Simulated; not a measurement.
## Run report: AlTaH₃Cl₂OF₃, molecular dynamics (part 1 of 4)

System: AlTaH₃Cl₂OF₃.
Method: RKS PBE/def2-SVP.

It belongs to a series of runs on one base structure; here: dynamics from the highest image of the converged band. Figures and captions count atoms from 1; the log counts them from 0 in places.

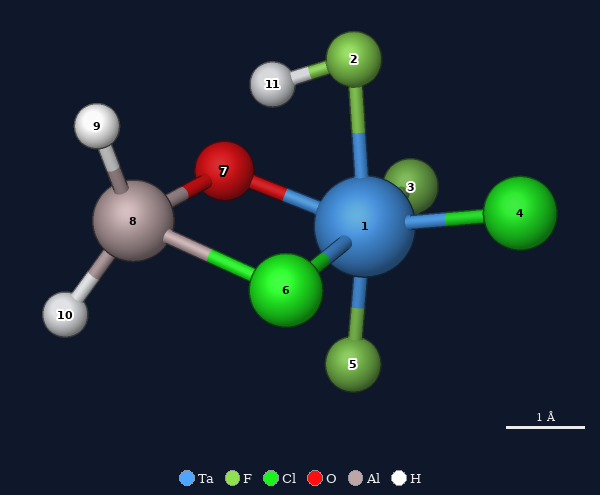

*The input geometry (ball-and-stick view, seen at a tilt; atoms are numbered from 1 in the order of the input). Sticks mark near contacts.*

Bond lengths as drawn: Al–Cl 2.37 Å, Al–H 1.59 Å, Al–O 1.89 Å, Cl–Ta 2.31 to 2.59 Å, F–H 1.12 Å, F–Ta 1.87 to 2.20 Å and O–Ta 1.95 Å.

Summary:

```csv
quantity,value
outcome,finished
mean temperature over the second half,568 K
trajectory,"200 steps, 100 fs"
ensemble,nve
temperature in the input,300.0 K
time step,0.5 fs
potential energy (last step),−43410.5335 eV
mean-field energy (last step),−43410.5335 eV
largest force (length of the vector) (last step),2.673 eV/Å
hardware,"4 threads of Arm Neoverse V1, 24 GiB of memory available, shared host"
wall time,11 min (CPU time 41 min)
peak memory,0.26 GiB
```

Notes:

So short a trajectory is not equilibrated.

Input:
```yaml
crystal:
  periodic: [false, false, false]
  atoms:
    - { symbol: Ta, position_ang: [0.145636, -0.214803, -0.131097] }
    - { symbol: F, position_ang: [1.982153, -0.507712, -1.305007] }
    - { symbol: F, position_ang: [1.143396, 1.01473, 0.864637] }
    - { symbol: Cl, position_ang: [-0.451134, 1.158968, -1.886384] }
    - { symbol: F, position_ang: [-1.249824, -0.132773, 1.107824] }
    - { symbol: Cl, position_ang: [-1.262775, -2.050682, -1.29275] }
    - { symbol: O, position_ang: [1.124445, -1.840968, 0.299925] }
    - { symbol: Al, position_ang: [0.242127, -3.454736, -0.120131] }
    - { symbol: H, position_ang: [1.099622, -4.248253, -1.200804] }
    - { symbol: H, position_ang: [-0.517927, -4.042322, 1.145341] }
    - { symbol: H, position_ang: [1.94538, -1.374549, -0.595356] }
basis:
  gaussian: { orbitals: def2-SVP }
hamiltonian:
  xc: pbe
md:
  timestep: 0.5
  n_steps: 200
  ensemble: nve
  temperature: 300.0
  initial_velocities: maxwell_boltzmann
  seed: 10681
```

Launched with:
```bash
dft run input.yaml --threads 4 --pin off --max-ram 5120MiB --backend cpu --events-out ev --progress --plain --runs-dir out
```

What the program printed:
```
Engine: dft, aarch64-unknown-linux-gnu
Functional definition: PBE
  parameter kappa = 0.804
  parameter beta = 0.06672455060314922
  exchange = pbe_x(kappa = kappa, mu = beta*pi^2/3)
  correlation = pbe_c(beta = beta)
1648 factors; their error is unknown
mean field evaluation 1: about -43398.8770 eV, gradient 7.9e1 eV
mean field evaluation 2: about -43166.8388 eV, gradient 3.1e2 eV
mean field evaluation 4: about -43407.1529 eV, gradient 4.1e1 eV
mean field evaluation 8: about -43410.2640 eV, gradient 7.1e-1 eV
mean field evaluation 16: about -43410.1709 eV, gradient 3.3e-3 eV
mean field -43410.17094496 eV, -1595.2943577565 hartree, gradient 4.9e-5 eV, S^2 0.000000; 0 other end points of the search recorded, 0 dependent functions left out
the calculation of the forces begins
reference -43410.17101473 eV, -1595.2943603206 hartree; 49, 49 occupied and 108, 108 virtual orbitals, 1648 factors
md step     0: t =     0.00 fs  T =   300.0 K  F+E_penalty+E_count = -43410.17094496 eV  E_kin = 0.349002 eV  conserved = -43409.82194296 eV  (34 SCF iters)
these checks for a lower state are left out or cut short: starts, cluster_reference, orbital_swaps, neighbouring_geometries, increment
1648 factors; their error is unknown
mean field -43410.16866583 eV, -1595.2942740000 hartree, gradient 8.9e-6 eV, S^2 0.000000; 0 other end points of the search recorded, 0 dependent functions left out
the calculation of the forces begins
reference -43410.16873560 eV, -1595.2942765642 hartree; 49, 49 occupied and 108, 108 virtual orbitals, 1648 factors
md step     1: t =     0.50 fs  T =   298.1 K  F+E_penalty+E_count = -43410.16866583 eV  E_kin = 0.346741 eV  conserved = -43409.82192440 eV  (34 SCF iters)
[... from here on the SCF iterations and repeated set-up lines of each step are left out, up to the last step ...]
md step     2: t =     1.00 fs  T =   292.3 K  F+E_penalty+E_count = -43410.16190996 eV  E_kin = 0.340032 eV  conserved = -43409.82187800 eV  (35 SCF iters)
md step     3: t =     1.50 fs  T =   283.3 K  F+E_penalty+E_count = -43410.15139587 eV  E_kin = 0.329587 eV  conserved = -43409.82180879 eV  (34 SCF iters)
md step     4: t =     2.00 fs  T =   272.0 K  F+E_penalty+E_count = -43410.13820086 eV  E_kin = 0.316475 eV  conserved = -43409.82172564 eV  (35 SCF iters)
md step     5: t =     2.50 fs  T =   259.6 K  F+E_penalty+E_count = -43410.12362552 eV  E_kin = 0.301987 eV  conserved = -43409.82163880 eV  (34 SCF iters)
md step     6: t =     3.00 fs  T =   247.1 K  F+E_penalty+E_count = -43410.10902877 eV  E_kin = 0.287469 eV  conserved = -43409.82155962 eV  (35 SCF iters)
md step     7: t =     3.50 fs  T =   235.7 K  F+E_penalty+E_count = -43410.09565215 eV  E_kin = 0.274154 eV  conserved = -43409.82149809 eV  (35 SCF iters)
md step     8: t =     4.00 fs  T =   226.1 K  F+E_penalty+E_count = -43410.08446299 eV  E_kin = 0.263002 eV  conserved = -43409.82146146 eV  (34 SCF iters)
md step     9: t =     4.50 fs  T =   218.8 K  F+E_penalty+E_count = -43410.07604074 eV  E_kin = 0.254587 eV  conserved = -43409.82145327 eV  (34 SCF iters)
md step    10: t =     5.00 fs  T =   214.1 K  F+E_penalty+E_count = -43410.07052270 eV  E_kin = 0.249051 eV  conserved = -43409.82147214 eV  (34 SCF iters)
md step    11: t =     5.50 fs  T =   211.6 K  F+E_penalty+E_count = -43410.06761863 eV  E_kin = 0.246105 eV  conserved = -43409.82151345 eV  (34 SCF iters)
md step    12: t =     6.00 fs  T =   210.7 K  F+E_penalty+E_count = -43410.06668274 eV  E_kin = 0.245113 eV  conserved = -43409.82156944 eV  (34 SCF iters)
md step    13: t =     6.50 fs  T =   210.8 K  F+E_penalty+E_count = -43410.06683085 eV  E_kin = 0.245199 eV  conserved = -43409.82163183 eV  (35 SCF iters)
md step    14: t =     7.00 fs  T =   210.9 K  F+E_penalty+E_count = -43410.06707616 eV  E_kin = 0.245384 eV  conserved = -43409.82169172 eV  (34 SCF iters)
md step    15: t =     7.50 fs  T =   210.4 K  F+E_penalty+E_count = -43410.06646714 eV  E_kin = 0.244726 eV  conserved = -43409.82174164 eV  (34 SCF iters)
md step    16: t =     8.00 fs  T =   208.4 K  F+E_penalty+E_count = -43410.06420692 eV  E_kin = 0.242431 eV  conserved = -43409.82177594 eV  (34 SCF iters)
md step    17: t =     8.50 fs  T =   204.5 K  F+E_penalty+E_count = -43410.05974456 eV  E_kin = 0.237954 eV  conserved = -43409.82179098 eV  (35 SCF iters)
md step    18: t =     9.00 fs  T =   198.6 K  F+E_penalty+E_count = -43410.05283362 eV  E_kin = 0.231048 eV  conserved = -43409.82178547 eV  (34 SCF iters)
md step    19: t =     9.50 fs  T =   190.7 K  F+E_penalty+E_count = -43410.04355565 eV  E_kin = 0.221796 eV  conserved = -43409.82176011 eV  (35 SCF iters)
md step    20: t =    10.00 fs  T =   181.0 K  F+E_penalty+E_count = -43410.03231063 eV  E_kin = 0.210593 eV  conserved = -43409.82171728 eV  (35 SCF iters)
md step    21: t =    10.50 fs  T =   170.3 K  F+E_penalty+E_count = -43410.01977667 eV  E_kin = 0.198115 eV  conserved = -43409.82166131 eV  (35 SCF iters)
md step    22: t =    11.00 fs  T =   159.2 K  F+E_penalty+E_count = -43410.00684143 eV  E_kin = 0.185243 eV  conserved = -43409.82159868 eV  (35 SCF iters)
md step    23: t =    11.50 fs  T =   148.7 K  F+E_penalty+E_count = -43409.99450683 eV  E_kin = 0.172972 eV  conserved = -43409.82153524 eV  (34 SCF iters)
md step    24: t =    12.00 fs  T =   139.5 K  F+E_penalty+E_count = -43409.98378217 eV  E_kin = 0.162303 eV  conserved = -43409.82147885 eV  (34 SCF iters)
md step    25: t =    12.50 fs  T =   132.5 K  F+E_penalty+E_count = -43409.97556494 eV  E_kin = 0.154129 eV  conserved = -43409.82143628 eV  (35 SCF iters)
md step    26: t =    13.00 fs  T =   128.2 K  F+E_penalty+E_count = -43409.97053177 eV  E_kin = 0.149119 eV  conserved = -43409.82141299 eV  (35 SCF iters)
md step    27: t =    13.50 fs  T =   126.9 K  F+E_penalty+E_count = -43409.96905067 eV  E_kin = 0.147638 eV  conserved = -43409.82141245 eV  (34 SCF iters)
md step    28: t =    14.00 fs  T =   128.7 K  F+E_penalty+E_count = -43409.97112868 eV  E_kin = 0.149693 eV  conserved = -43409.82143524 eV  (34 SCF iters)
md step    29: t =    14.50 fs  T =   133.2 K  F+E_penalty+E_count = -43409.97640502 eV  E_kin = 0.154926 eV  conserved = -43409.82147872 eV  (34 SCF iters)
md step    30: t =    15.00 fs  T =   139.8 K  F+E_penalty+E_count = -43409.98419192 eV  E_kin = 0.162655 eV  conserved = -43409.82153695 eV  (34 SCF iters)
md step    31: t =    15.50 fs  T =   147.8 K  F+E_penalty+E_count = -43409.99356130 eV  E_kin = 0.171958 eV  conserved = -43409.82160362 eV  (35 SCF iters)
md step    32: t =    16.00 fs  T =   156.3 K  F+E_penalty+E_count = -43410.00345790 eV  E_kin = 0.181788 eV  conserved = -43409.82167032 eV  (34 SCF iters)
md step    33: t =    16.50 fs  T =   164.3 K  F+E_penalty+E_count = -43410.01283170 eV  E_kin = 0.191103 eV  conserved = -43409.82172873 eV  (35 SCF iters)
md step    34: t =    17.00 fs  T =   171.1 K  F+E_penalty+E_count = -43410.02076786 eV  E_kin = 0.198996 eV  conserved = -43409.82177149 eV  (34 SCF iters)
md step    35: t =    17.50 fs  T =   176.0 K  F+E_penalty+E_count = -43410.02659937 eV  E_kin = 0.204806 eV  conserved = -43409.82179374 eV  (34 SCF iters)
md step    36: t =    18.00 fs  T =   179.0 K  F+E_penalty+E_count = -43410.02998729 eV  E_kin = 0.208194 eV  conserved = -43409.82179324 eV  (34 SCF iters)
md step    37: t =    18.50 fs  T =   179.8 K  F+E_penalty+E_count = -43410.03095920 eV  E_kin = 0.209189 eV  conserved = -43409.82177002 eV  (35 SCF iters)
md step    38: t =    19.00 fs  T =   178.9 K  F+E_penalty+E_count = -43410.02990336 eV  E_kin = 0.208175 eV  conserved = -43409.82172823 eV  (34 SCF iters)
md step    39: t =    19.50 fs  T =   176.9 K  F+E_penalty+E_count = -43410.02751145 eV  E_kin = 0.205838 eV  conserved = -43409.82167322 eV  (34 SCF iters)
md step    40: t =    20.00 fs  T =   174.6 K  F+E_penalty+E_count = -43410.02468576 eV  E_kin = 0.203073 eV  conserved = -43409.82161322 eV  (34 SCF iters)
md step    41: t =    20.50 fs  T =   172.7 K  F+E_penalty+E_count = -43410.02241488 eV  E_kin = 0.200858 eV  conserved = -43409.82155688 eV  (34 SCF iters)
md step    42: t =    21.00 fs  T =   172.0 K  F+E_penalty+E_count = -43410.02164073 eV  E_kin = 0.200129 eV  conserved = -43409.82151154 eV  (35 SCF iters)
md step    43: t =    21.50 fs  T =   173.3 K  F+E_penalty+E_count = -43410.02313847 eV  E_kin = 0.201655 eV  conserved = -43409.82148341 eV  (35 SCF iters)
md step    44: t =    22.00 fs  T =   177.0 K  F+E_penalty+E_count = -43410.02742404 eV  E_kin = 0.205949 eV  conserved = -43409.82147544 eV  (34 SCF iters)
md step    45: t =    22.50 fs  T =   183.3 K  F+E_penalty+E_count = -43410.03470702 eV  E_kin = 0.213220 eV  conserved = -43409.82148747 eV  (34 SCF iters)
md step    46: t =    23.00 fs  T =   192.0 K  F+E_penalty+E_count = -43410.04489199 eV  E_kin = 0.223376 eV  conserved = -43409.82151618 eV  (34 SCF iters)
md step    47: t =    23.50 fs  T =   202.9 K  F+E_penalty+E_count = -43410.05762625 eV  E_kin = 0.236070 eV  conserved = -43409.82155580 eV  (34 SCF iters)
md step    48: t =    24.00 fs  T =   215.6 K  F+E_penalty+E_count = -43410.07238346 eV  E_kin = 0.250783 eV  conserved = -43409.82159999 eV  (34 SCF iters)
md step    49: t =    24.50 fs  T =   229.4 K  F+E_penalty+E_count = -43410.08856226 eV  E_kin = 0.266920 eV  conserved = -43409.82164194 eV  (34 SCF iters)
md step    50: t =    25.00 fs  T =   244.0 K  F+E_penalty+E_count = -43410.10558112 eV  E_kin = 0.283904 eV  conserved = -43409.82167712 eV  (34 SCF iters)
md step    51: t =    25.50 fs  T =   258.9 K  F+E_penalty+E_count = -43410.12293952 eV  E_kin = 0.301235 eV  conserved = -43409.82170459 eV  (34 SCF iters)
md step    52: t =    26.00 fs  T =   273.8 K  F+E_penalty+E_count = -43410.14022665 eV  E_kin = 0.318499 eV  conserved = -43409.82172754 eV  (33 SCF iters)
md step    53: t =    26.50 fs  T =   288.2 K  F+E_penalty+E_count = -43410.15707615 eV  E_kin = 0.335325 eV  conserved = -43409.82175110 eV  (33 SCF iters)
md step    54: t =    27.00 fs  T =   302.0 K  F+E_penalty+E_count = -43410.17309661 eV  E_kin = 0.351318 eV  conserved = -43409.82177850 eV  (34 SCF iters)
md step    55: t =    27.50 fs  T =   314.6 K  F+E_penalty+E_count = -43410.18783265 eV  E_kin = 0.366025 eV  conserved = -43409.82180800 eV  (33 SCF iters)
md step    56: t =    28.00 fs  T =   325.8 K  F+E_penalty+E_count = -43410.20080671 eV  E_kin = 0.378976 eV  conserved = -43409.82183112 eV  (34 SCF iters)
md step    57: t =    28.50 fs  T =   335.1 K  F+E_penalty+E_count = -43410.21165722 eV  E_kin = 0.389821 eV  conserved = -43409.82183631 eV  (33 SCF iters)
md step    58: t =    29.00 fs  T =   342.6 K  F+E_penalty+E_count = -43410.22032312 eV  E_kin = 0.398510 eV  conserved = -43409.82181312 eV  (33 SCF iters)
md step    59: t =    29.50 fs  T =   348.5 K  F+E_penalty+E_count = -43410.22719436 eV  E_kin = 0.405435 eV  conserved = -43409.82175959 eV  (33 SCF iters)
md step    60: t =    30.00 fs  T =   353.7 K  F+E_penalty+E_count = -43410.23313933 eV  E_kin = 0.411456 eV  conserved = -43409.82168342 eV  (34 SCF iters)
md step    61: t =    30.50 fs  T =   359.1 K  F+E_penalty+E_count = -43410.23937765 eV  E_kin = 0.417777 eV  conserved = -43409.82160113 eV  (33 SCF iters)
md step    62: t =    31.00 fs  T =   365.9 K  F+E_penalty+E_count = -43410.24721833 eV  E_kin = 0.425684 eV  conserved = -43409.82153425 eV  (32 SCF iters)
md step    63: t =    31.50 fs  T =   375.0 K  F+E_penalty+E_count = -43410.25772594 eV  E_kin = 0.436223 eV  conserved = -43409.82150277 eV  (32 SCF iters)
md step    64: t =    32.00 fs  T =   386.7 K  F+E_penalty+E_count = -43410.27140048 eV  E_kin = 0.449879 eV  conserved = -43409.82152165 eV  (32 SCF iters)
md step    65: t =    32.50 fs  T =   400.9 K  F+E_penalty+E_count = -43410.28794561 eV  E_kin = 0.466350 eV  conserved = -43409.82159594 eV  (32 SCF iters)
md step    66: t =    33.00 fs  T =   416.5 K  F+E_penalty+E_count = -43410.30619952 eV  E_kin = 0.484483 eV  conserved = -43409.82171656 eV  (32 SCF iters)
md step    67: t =    33.50 fs  T =   431.9 K  F+E_penalty+E_count = -43410.32429189 eV  E_kin = 0.502435 eV  conserved = -43409.82185693 eV  (32 SCF iters)
md step    68: t =    34.00 fs  T =   445.4 K  F+E_penalty+E_count = -43410.34007052 eV  E_kin = 0.518095 eV  conserved = -43409.82197572 eV  (33 SCF iters)
md step    69: t =    34.50 fs  T =   455.4 K  F+E_penalty+E_count = -43410.35176465 eV  E_kin = 0.529742 eV  conserved = -43409.82202294 eV  (32 SCF iters)
md step    70: t =    35.00 fs  T =   461.4 K  F+E_penalty+E_count = -43410.35873657 eV  E_kin = 0.536772 eV  conserved = -43409.82196434 eV  (33 SCF iters)
md step    71: t =    35.50 fs  T =   464.3 K  F+E_penalty+E_count = -43410.36198141 eV  E_kin = 0.540175 eV  conserved = -43409.82180592 eV  (32 SCF iters)
md step    72: t =    36.00 fs  T =   466.2 K  F+E_penalty+E_count = -43410.36399519 eV  E_kin = 0.542387 eV  conserved = -43409.82160803 eV  (33 SCF iters)
md step    73: t =    36.50 fs  T =   469.7 K  F+E_penalty+E_count = -43410.36784464 eV  E_kin = 0.546385 eV  conserved = -43409.82146001 eV  (33 SCF iters)
md step    74: t =    37.00 fs  T =   476.5 K  F+E_penalty+E_count = -43410.37581409 eV  E_kin = 0.554386 eV  conserved = -43409.82142772 eV  (34 SCF iters)
md step    75: t =    37.50 fs  T =   487.3 K  F+E_penalty+E_count = -43410.38842521 eV  E_kin = 0.566917 eV  conserved = -43409.82150819 eV  (33 SCF iters)
md step    76: t =    38.00 fs  T =   501.0 K  F+E_penalty+E_count = -43410.40447636 eV  E_kin = 0.582841 eV  conserved = -43409.82163538 eV  (33 SCF iters)
md step    77: t =    38.50 fs  T =   516.0 K  F+E_penalty+E_count = -43410.42201688 eV  E_kin = 0.600284 eV  conserved = -43409.82173238 eV  (33 SCF iters)
md step    78: t =    39.00 fs  T =   531.0 K  F+E_penalty+E_count = -43410.43952529 eV  E_kin = 0.617769 eV  conserved = -43409.82175630 eV  (33 SCF iters)
md step    79: t =    39.50 fs  T =   545.7 K  F+E_penalty+E_count = -43410.45658410 eV  E_kin = 0.634871 eV  conserved = -43409.82171335 eV  (33 SCF iters)
md step    80: t =    40.00 fs  T =   560.6 K  F+E_penalty+E_count = -43410.47381854 eV  E_kin = 0.652177 eV  conserved = -43409.82164114 eV  (33 SCF iters)
md step    81: t =    40.50 fs  T =   576.6 K  F+E_penalty+E_count = -43410.49233278 eV  E_kin = 0.670749 eV  conserved = -43409.82158420 eV  (33 SCF iters)
md step    82: t =    41.00 fs  T =   594.4 K  F+E_penalty+E_count = -43410.51301491 eV  E_kin = 0.691439 eV  conserved = -43409.82157621 eV  (35 SCF iters)
md step    83: t =    41.50 fs  T =   614.1 K  F+E_penalty+E_count = -43410.53599152 eV  E_kin = 0.714358 eV  conserved = -43409.82163315 eV  (33 SCF iters)
md step    84: t =    42.00 fs  T =   634.9 K  F+E_penalty+E_count = -43410.56036555 eV  E_kin = 0.738615 eV  conserved = -43409.82175087 eV  (33 SCF iters)
md step    85: t =    42.50 fs  T =   655.3 K  F+E_penalty+E_count = -43410.58428321 eV  E_kin = 0.762379 eV  conserved = -43409.82190460 eV  (33 SCF iters)
md step    86: t =    43.00 fs  T =   673.3 K  F+E_penalty+E_count = -43410.60533435 eV  E_kin = 0.783283 eV  conserved = -43409.82205179 eV  (32 SCF iters)
md step    87: t =    43.50 fs  T =   686.9 K  F+E_penalty+E_count = -43410.62123861 eV  E_kin = 0.799100 eV  conserved = -43409.82213910 eV  (33 SCF iters)
md step    88: t =    44.00 fs  T =   695.0 K  F+E_penalty+E_count = -43410.63067022 eV  E_kin = 0.808546 eV  conserved = -43409.82212424 eV  (32 SCF iters)
md step    89: t =    44.50 fs  T =   697.9 K  F+E_penalty+E_count = -43410.63389576 eV  E_kin = 0.811893 eV  conserved = -43409.82200240 eV  (33 SCF iters)
md step    90: t =    45.00 fs  T =   697.1 K  F+E_penalty+E_count = -43410.63281112 eV  E_kin = 0.810986 eV  conserved = -43409.82182472 eV  (32 SCF iters)
md step    91: t =    45.50 fs  T =   694.9 K  F+E_penalty+E_count = -43410.63013382 eV  E_kin = 0.808451 eV  conserved = -43409.82168303 eV  (33 SCF iters)
md step    92: t =    46.00 fs  T =   693.2 K  F+E_penalty+E_count = -43410.62802674 eV  E_kin = 0.806374 eV  conserved = -43409.82165235 eV  (32 SCF iters)
md step    93: t =    46.50 fs  T =   692.2 K  F+E_penalty+E_count = -43410.62697892 eV  E_kin = 0.805239 eV  conserved = -43409.82173942 eV  (33 SCF iters)
md step    94: t =    47.00 fs  T =   691.0 K  F+E_penalty+E_count = -43410.62571080 eV  E_kin = 0.803832 eV  conserved = -43409.82187832 eV  (32 SCF iters)
md step    95: t =    47.50 fs  T =   687.8 K  F+E_penalty+E_count = -43410.62215005 eV  E_kin = 0.800168 eV  conserved = -43409.82198159 eV  (33 SCF iters)
md step    96: t =    48.00 fs  T =   681.4 K  F+E_penalty+E_count = -43410.61474291 eV  E_kin = 0.792746 eV  conserved = -43409.82199733 eV  (32 SCF iters)
md step    97: t =    48.50 fs  T =   671.6 K  F+E_penalty+E_count = -43410.60326272 eV  E_kin = 0.781334 eV  conserved = -43409.82192880 eV  (33 SCF iters)
md step    98: t =    49.00 fs  T =   659.3 K  F+E_penalty+E_count = -43410.58878982 eV  E_kin = 0.766972 eV  conserved = -43409.82181750 eV  (34 SCF iters)
md step    99: t =    49.50 fs  T =   645.9 K  F+E_penalty+E_count = -43410.57308448 eV  E_kin = 0.751369 eV  conserved = -43409.82171529 eV  (34 SCF iters)
md step   100: t =    50.00 fs  T =   632.8 K  F+E_penalty+E_count = -43410.55777652 eV  E_kin = 0.736114 eV  conserved = -43409.82166266 eV  (33 SCF iters)
md step   101: t =    50.50 fs  T =   620.7 K  F+E_penalty+E_count = -43410.54371242 eV  E_kin = 0.722032 eV  conserved = -43409.82167995 eV  (34 SCF iters)
md step   102: t =    51.00 fs  T =   609.3 K  F+E_penalty+E_count = -43410.53062555 eV  E_kin = 0.708862 eV  conserved = -43409.82176391 eV  (34 SCF iters)
```
